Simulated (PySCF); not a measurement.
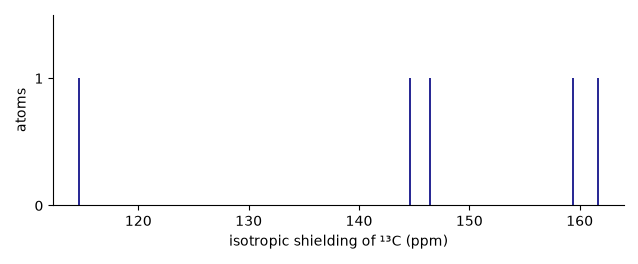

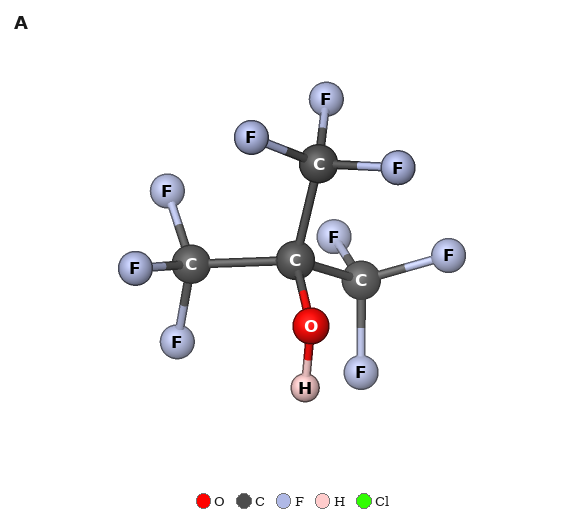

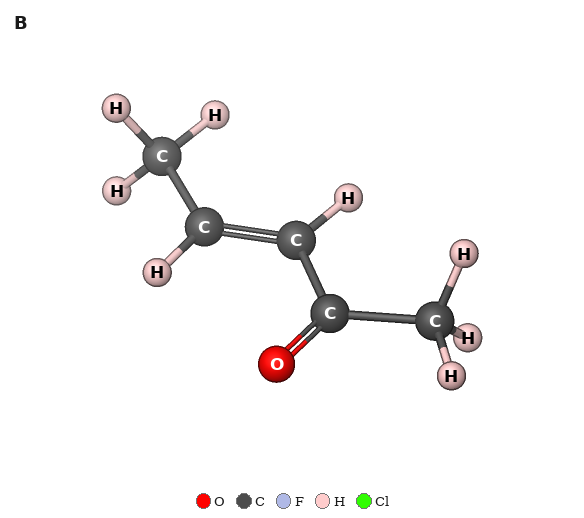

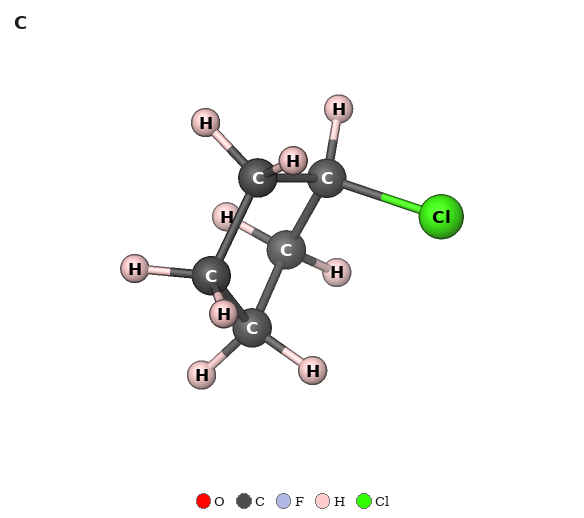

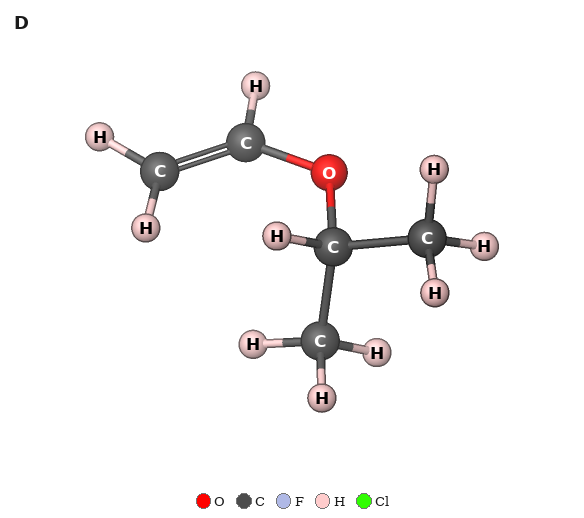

The sticks are computed shieldings of one of the molecules, for one fixed geometry (PBE0-D3(BJ)/def2-SVP) with near-equal lines merged to their mean. Low shielding means a high chemical shift. Method: GIAO ωB97X-D/pcSseg-1 NMR shielding, non-relativistic, IEF-PCM chloroform (PySCF 2.14.0).

**Which molecule gives this pattern?**

C, `ClC1CCCC1`. Its 5 C atoms give lines at 114.6, 144.7, 146.5, 159.4, 161.6 ppm.

Timing: 4 timed runs behind this (wB97X-D/pcSseg-1 NMR shielding; inputs of 14 to 16 atoms) took 25 s to 1.9 min of wall time each, on one thread (processor not recorded).
